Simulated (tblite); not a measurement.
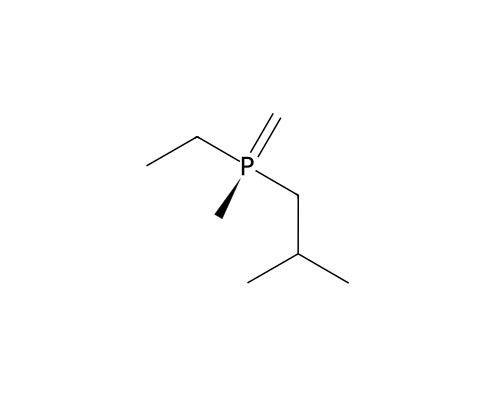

The picture comes from a calculation with tblite.

> Give its SMILES.

C=[P@@](C)(CC)CC(C)C

> Give the formula, hydrogens included.

C8H19P.

> An optimisation with GFN2-xTB gave a structure of which point group?

C1.

The GFN2-xTB harmonic vibrations run behind this (28 atoms in its input) took 1.3 s (wall time) on one thread of Arm Neoverse V2, with a peak memory of 0.19 GiB. The host was shared, so the time is rough.
